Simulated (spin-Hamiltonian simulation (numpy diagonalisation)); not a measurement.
# EPR of Cu²⁺ as the crystal turns

Each point is a computed resonance of Cu²⁺ in a compressed octahedron at 9.5 GHz for one direction of the field in the xy plane. Spin S = 1/2; g = 2.2340, 2.2428 and 2.0003 along x, y and z; A(⁶³Cu) = −180, −149 and 227 MHz along x, y and z.

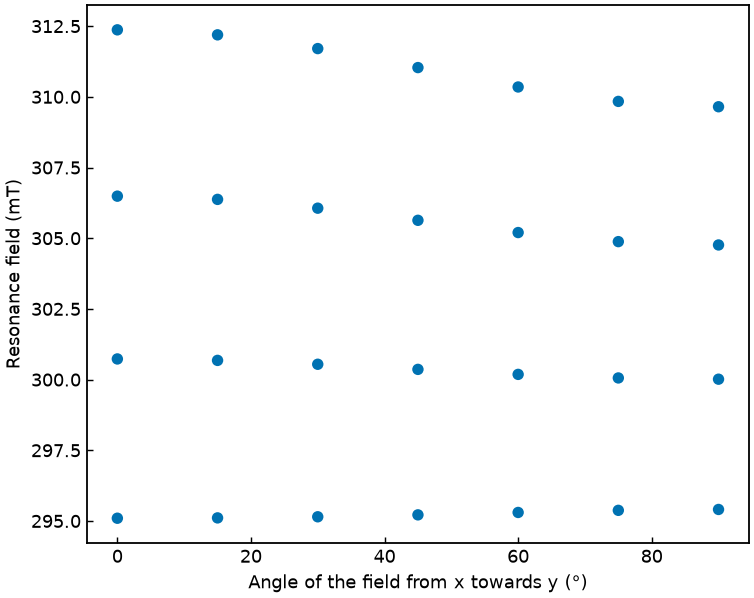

The ⁶³Cu nucleus, with spin 3/2, splits the resonance into four. With the field along x the lines run from 295.1 to 312.4 mT, so |A| = g μ_B ΔB/h = 180 MHz for a mean step of 5.76 mT. With the field along y the lines run from 295.4 to 309.6 mT, so |A| = g μ_B ΔB/h = 149 MHz for a mean step of 4.75 mT.
